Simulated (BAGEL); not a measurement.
# CH4GeO (SMILES C[O][GeH]): HF/6-31G(d) (density fitting with qzvpp-jkfit, spherical functions)

What is the vertical electron affinity of CH4GeO at HF/6-31G* (density fitting with qzvpp-jkfit, spherical functions)? 

Program for the calculation: BAGEL 1.2.2.

6 further runs of the same task are left out: 6 that didn't finish. Runs told in other sessions of the task aren't counted.

## 1. The molecule

CH4GeO: 7 atoms, total charge 0, spin state singlet. SMILES: `C[O][GeH]`. Geometry: relaxed at PBE0-D4/def2-TZVP. This is one conformer, not always the lowest.

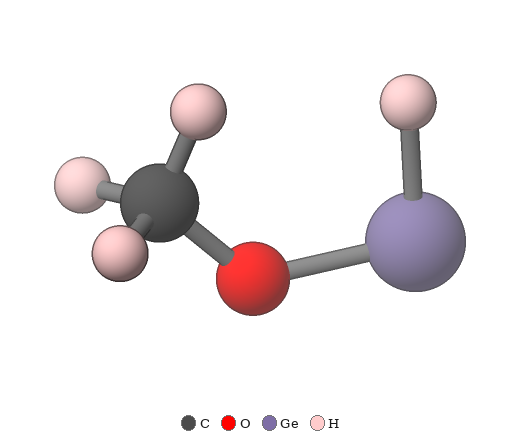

The structure, seen from a chosen angle (carbon dark grey, oxygen red, germanium purple, hydrogen pink).

## 2. A single-point energy at HF/6-31G(d) (density fitting with qzvpp-jkfit, spherical functions)

hf.json reads:

```json
{ "bagel": [

{
  "title": "molecule",
  "basis": "6-31gs.json",
  "df_basis": "qzvpp-jkfit",
  "angstrom": true,
  "geometry": [
    { "atom": "C", "xyz": [      -0.420700,       0.662700,      -0.094800 ] },
    { "atom": "O", "xyz": [      -0.623500,      -0.712400,      -0.309800 ] },
    { "atom": "Ge", "xyz": [       0.521900,      -2.037000,      -0.026500 ] },
    { "atom": "H", "xyz": [      -0.553400,       1.202400,      -1.037400 ] },
    { "atom": "H", "xyz": [       0.582400,       0.869000,       0.296300 ] },
    { "atom": "H", "xyz": [      -1.163900,       1.033500,       0.617600 ] },
    { "atom": "H", "xyz": [       1.718500,      -1.086300,       0.509000 ] }
  ]
},

{
  "title": "hf"
},

{
  "title": "print",
  "file": "orbitals.molden",
  "orbitals": true
}

]}
```

The basis set 6-31G* is read from a file made from the Basis Set Exchange's data (not shown).

The run is started by

```bash
BAGEL_NUM_THREADS=1 BAGEL hf.json > hf.out
```

The program printed:

```text
* using 1 threads per process

  ===============================================================
  ===============================================================

  *** Geometry ***

  { "atom" : "C", "xyz" : [     -0.795008,      1.252322,     -0.179146 ] },
  { "atom" : "O", "xyz" : [     -1.178244,     -1.346241,     -0.585437 ] },
  { "atom" : "Ge", "xyz" : [      0.986248,     -3.849372,     -0.050078 ] },
  { "atom" : "H", "xyz" : [     -1.045774,      2.272207,     -1.960402 ] },
  { "atom" : "H", "xyz" : [      1.100576,      1.642172,      0.559926 ] },
  { "atom" : "H", "xyz" : [     -2.199452,      1.953032,      1.167095 ] },
  { "atom" : "H", "xyz" : [      3.247494,     -2.052809,      0.961871 ] },

  Number of auxiliary basis functions:      490

  Since a DF basis is specified, we compute 2- and 3-index integrals:
    o Being stored without compression. Storage requirement is 0.018 GB

  Number of basis functions:       68
  Number of electrons      :       50

    * METHOD: MOLECULE                             0.26

  *** RHF ***

  === Nuclear Repulsion ===
   174.8041227285

      * DIIS with orbital gradients will be used.

  === RHF iteration (6-31gs.json) ===
      0      -2189.94129194          0.02064235           0.07
      1      -2190.00850098          0.01792316           0.07
      2      -2190.10652890          0.00148842           0.06
      3      -2190.10799088          0.00034255           0.07
      4      -2190.10806153          0.00012975           0.06
      5      -2190.10807568          0.00003774           0.07
      6      -2190.10807771          0.00001449           0.07
      7      -2190.10807789          0.00000582           0.06
      8      -2190.10807792          0.00000268           0.06
      9      -2190.10807793          0.00000103           0.06
     10      -2190.10807793          0.00000034           0.06
     11      -2190.10807793          0.00000017           0.06
     12      -2190.10807793          0.00000006           0.06
     13      -2190.10807793          0.00000002           0.06
     14      -2190.10807793          0.00000001           0.06
     15      -2190.10807793          0.00000001           0.06
    * SCF iteration converged.

    * Permanent dipole moment:
           (   -0.386854,    -0.335326,    -0.175842) a.u.

    * METHOD: HF                                   1.24

    * METHOD: PRINT                                0.01

  ===============================================================
```

It took 1.7 s on 1 thread of Arm Neoverse V1, shared host.

## 3. The doublet anion

input.json reads:

```json
{ "bagel": [

{
  "title": "molecule",
  "basis": "6-31gs.json",
  "df_basis": "qzvpp-jkfit",
  "angstrom": "true",
  "geometry": [
    { "atom": "C", "xyz": [      -0.420700,       0.662700,      -0.094800 ] },
    { "atom": "O", "xyz": [      -0.623500,      -0.712400,      -0.309800 ] },
    { "atom": "Ge", "xyz": [       0.521900,      -2.037000,      -0.026500 ] },
    { "atom": "H", "xyz": [      -0.553400,       1.202400,      -1.037400 ] },
    { "atom": "H", "xyz": [       0.582400,       0.869000,       0.296300 ] },
    { "atom": "H", "xyz": [      -1.163900,       1.033500,       0.617600 ] },
    { "atom": "H", "xyz": [       1.718500,      -1.086300,       0.509000 ] }
  ]
},

{ "title": "uhf", "charge": -1, "nopen": 1 },

{ "title": "print", "file": "orbitals.molden", "orbitals": "true" }

]}
```

The basis set 6-31G* is read from a file made from the Basis Set Exchange's data (not shown).

The run is started by

```bash
BAGEL_NUM_THREADS=1 BAGEL input.json > input.out
```

The program printed:

```text
* using 1 threads per process

  ===============================================================
  ===============================================================

  *** Geometry ***

  { "atom" : "C", "xyz" : [     -0.795008,      1.252322,     -0.179146 ] },
  { "atom" : "O", "xyz" : [     -1.178244,     -1.346241,     -0.585437 ] },
  { "atom" : "Ge", "xyz" : [      0.986248,     -3.849372,     -0.050078 ] },
  { "atom" : "H", "xyz" : [     -1.045774,      2.272207,     -1.960402 ] },
  { "atom" : "H", "xyz" : [      1.100576,      1.642172,      0.559926 ] },
  { "atom" : "H", "xyz" : [     -2.199452,      1.953032,      1.167095 ] },
  { "atom" : "H", "xyz" : [      3.247494,     -2.052809,      0.961871 ] },

  Number of auxiliary basis functions:      490

  Since a DF basis is specified, we compute 2- and 3-index integrals:
    o Being stored without compression. Storage requirement is 0.018 GB

  Number of basis functions:       68
  Number of electrons      :       50

    * METHOD: MOLECULE                             0.26

  *** Open-shell HF ***

  === Nuclear Repulsion ===
   174.8041227285

      * DIIS with orbital gradients will be used.

  === UHF iteration (6-31gs.json) ===
      0      -2189.90749083          0.04298881           0.13
      1      -2190.00846789          0.03224686           0.13
      2      -2190.05246627          0.02297444           0.13
      3      -2190.09739791          0.00113361           0.13
      4      -2190.09774457          0.00045260           0.13
      5      -2190.09779202          0.00011590           0.13
      6      -2190.09780606          0.00004596           0.13
      7      -2190.09780947          0.00002223           0.14
      8      -2190.09781064          0.00000648           0.14
      9      -2190.09781111          0.00000256           0.13
     10      -2190.09781129          0.00000130           0.13
     11      -2190.09781137          0.00000080           0.14
     12      -2190.09781140          0.00000049           0.14
     13      -2190.09781142          0.00000021           0.13
     14      -2190.09781142          0.00000009           0.13
     15      -2190.09781142          0.00000004           0.13
     16      -2190.09781142          0.00000002           0.14
     17      -2190.09781142          0.00000001           0.14
     18      -2190.09781142          0.00000001           0.14
    * SCF iteration converged.

    * S^2 (UHF) is 0.7638

    * Permanent dipole moment:
           (    0.144406,    -1.239851,    -0.074344) a.u.

    * METHOD: UHF                                  2.76

    * METHOD: PRINT                                0.01

  ===============================================================
```

Wall time 3.3 s (1 thread of Arm Neoverse V1, shared host).

## 4. Results

Level: HF/6-31G* (density fitting with qzvpp-jkfit, spherical functions).

| quantity | value |
| --- | --- |
| singlet CH4GeO: total energy | -2190.10808 Eh |
| singlet CH4GeO: dipole moment | 1.38 D |
| singlet CH4GeO: HOMO energy | -9.26 eV |
| singlet CH4GeO: LUMO energy | 0.86 eV |
| singlet CH4GeO: HOMO–LUMO gap | 10.12 eV |
| doublet anion: total energy | -2190.09781 Eh |
| doublet anion: ⟨S²⟩ | 0.764 |
| vertical electron affinity (to the doublet anion) | -0.279 eV |

The anion lies 0.28 eV (6.4 kcal/mol) above the neutral: the electron isn't bound at this level, and such a value depends on the basis. Without diffuse functions anions come out too high. Hartree–Fock misses the correlation that binds many anions.
